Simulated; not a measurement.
Geometry relaxation, with input and output: C₃H₉OPSi (part 4 of 4)

Continued. System: C₃H₉OPSi. Method: RKS revPBE-D4/STO-3G. The run did not end well. It belongs to a series of runs on one base structure; here: end point B relaxed.

Geometry of the input (Å):
```
C  -0.2612  -1.8947  -1.2327
C  0.2078  -0.7618  -0.6685
C  1.4122  -0.8394  0.1773
O  -0.3052  0.4776  -0.9614
Si -0.2560  1.8381  -0.0601
P  -1.5863  1.6548  1.7209
H  0.1395  -2.8351  -1.0894
H  -1.1415  -1.7562  -1.8955
H  1.8665  -1.8372  0.2416
H  2.2297  -0.1755  -0.1664
H  1.2118  -0.5776  1.2508
H  1.1561  2.0704  0.4346
H  -0.7576  3.0434  -0.8480
H  -0.6509  2.0741  2.6963
H  -2.1737  2.9454  1.6193
```

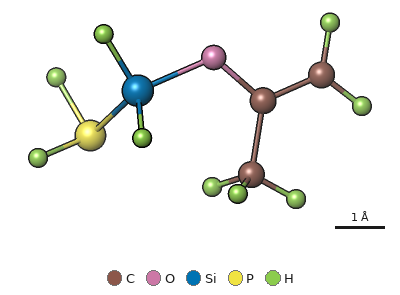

Fig. 1: The geometry at step 40 of the log (ball-and-stick view, seen at a tilt).

## Trajectory as extended XYZ, continued
```
15
Properties=species:S:1:pos:R:3:forces:R:3 step=39 energy=-22204.32459
C    -0.1715   -1.8523   -1.4865   -0.0220  -0.0068   0.0024
C     0.1210   -0.7564   -0.7301    0.0212  -0.0155  -0.0209
C     1.1284   -0.8402    0.4453    0.0312   0.0223  -0.0175
O    -0.5136    0.4684   -1.0683   -0.0234   0.0047   0.0225
Si   -0.1778    1.8534   -0.0509    0.0028   0.0104  -0.0027
P    -0.9024    1.5926    2.0582    0.0079   0.0377   0.0247
H     0.3154   -2.8181   -1.2936   -0.0346  -0.0019   0.0186
H    -0.8977   -1.7992   -2.3115    0.0345   0.0083  -0.0147
H     1.5184   -1.8723    0.5213   -0.0058  -0.0034  -0.0003
H     1.9881   -0.1549    0.2924    0.0077  -0.0062   0.0027
H     0.6457   -0.5763    1.4103   -0.0038   0.0004   0.0015
H     1.2525    2.1667   -0.0539    0.0179  -0.0178   0.0192
H    -0.8691    2.9134   -0.7785   -0.0266   0.0103  -0.0159
H    -0.2390    2.7907    2.4564   -0.0240  -0.0180  -0.0135
H    -2.1071    2.3108    1.8081    0.0169  -0.0247  -0.0060
15
Properties=species:S:1:pos:R:3:forces:R:3 step=40 energy=-22204.32695
C    -0.1866   -1.8487   -1.4800    0.0001   0.0046  -0.0070
C     0.1220   -0.7540   -0.7278   -0.0011  -0.0212  -0.0207
C     1.1402   -0.8438    0.4380    0.0057   0.0140   0.0036
O    -0.5090    0.4746   -1.0603    0.0059   0.0032   0.0139
Si   -0.1645    1.8558   -0.0405    0.0357  -0.0146  -0.0017
P    -0.8847    1.5979    2.0704   -0.0735   0.2011  -0.0292
H     0.2852   -2.8212   -1.2821   -0.0146   0.0103  -0.0015
H    -0.9072   -1.7871   -2.3095    0.0117  -0.0001   0.0178
H     1.5211   -1.8795    0.5120   -0.0047   0.0030   0.0028
H     2.0052   -0.1666    0.2761   -0.0091  -0.0112  -0.0043
H     0.6684   -0.5738    1.4069    0.0091  -0.0014  -0.0008
H     1.2673    2.1629   -0.0413    0.0141  -0.0116   0.0038
H    -0.8544    2.9182   -0.7665   -0.0168   0.0165  -0.0073
H    -0.2871    2.8435    2.4433   -0.0767  -0.1129  -0.0411
H    -2.1246    2.2479    1.7799    0.1142  -0.0798   0.0717
```

## Outcome

- outcome: not converged
- hardware: 1 thread of Arm Neoverse V2, 24 GiB of memory available, shared host
- wall time: 2.2 min
- peak memory: 0.16 GiB

## What went wrong

The run did not converge: “geometry relaxation did not converge after 40 steps: max|allowed force component| = 2.01e-1 eV/Å (threshold 1.5e-2). Raise `relax.max_steps` over both its present limit and 40, loosen `relax.f_tol`, or start from a geometry closer to equilibrium …” Its last values aren't those of a finished run.
